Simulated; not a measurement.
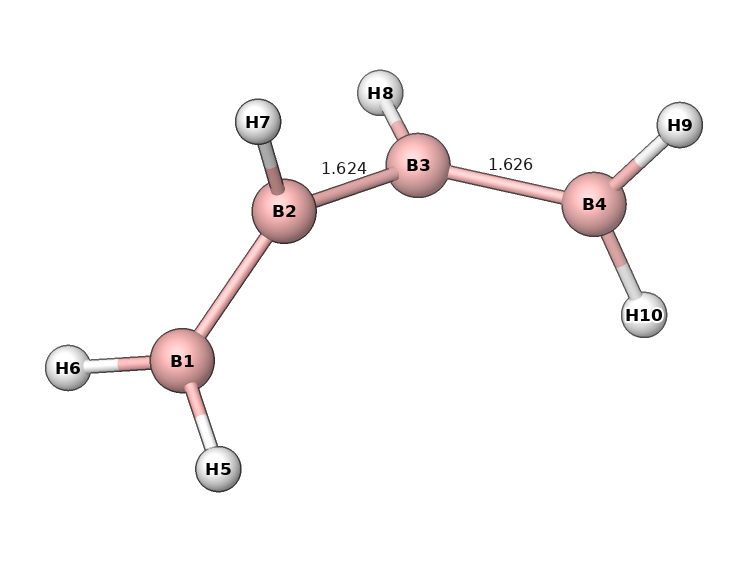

Bond lengths are marked in Å; every bond is drawn as one stick. Computed geometry: PBE0-D4/def2-TZVP optimisation. No frequency run is at hand to confirm it as a minimum.

Assign a bond order to each marked bond.

Answer. B2–B3 single; B3–B4 single.

Give the structure as SMILES.

Answer. BBBB

A run of the PBE0-D4/def2-TZVP relaxation behind this (10 atoms in its input) took 24 s (wall time) on 2 threads of Arm Neoverse V2. The host was shared, and the program was a development build.
